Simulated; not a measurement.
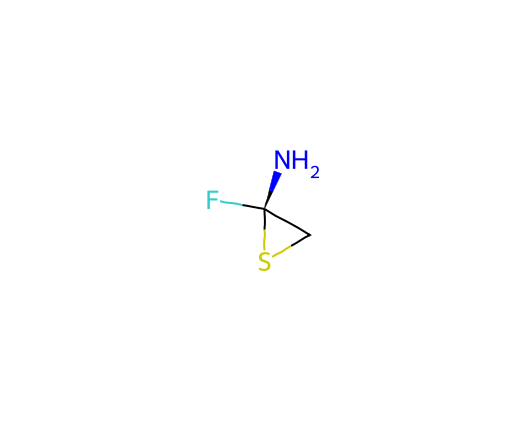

Structural formula above. Computed geometry: PBE-D4/def2-SVP optimisation. No frequency run is at hand to confirm it as a minimum.

What does the molecule look like in three dimensions?

The molecule is C2H4FNS. SMILES: `N[C@@]1(F)CS1`. Independent rings (smallest set): 1 of 3 members. Among its groups: primary amine, thioether, C–F bond. This geometry has C1 symmetry. Coordination, clear cases only: 1 N trigonal pyramidal.

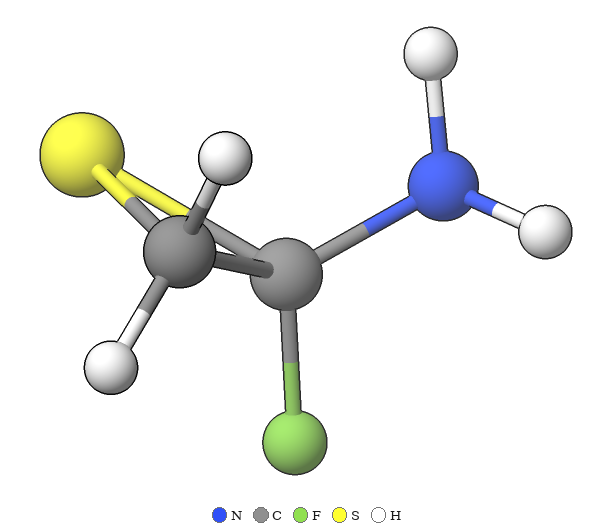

Cost: the run behind this (9 atoms in its input) took 8 s on 4 threads (processor not recorded). The program was a development build.
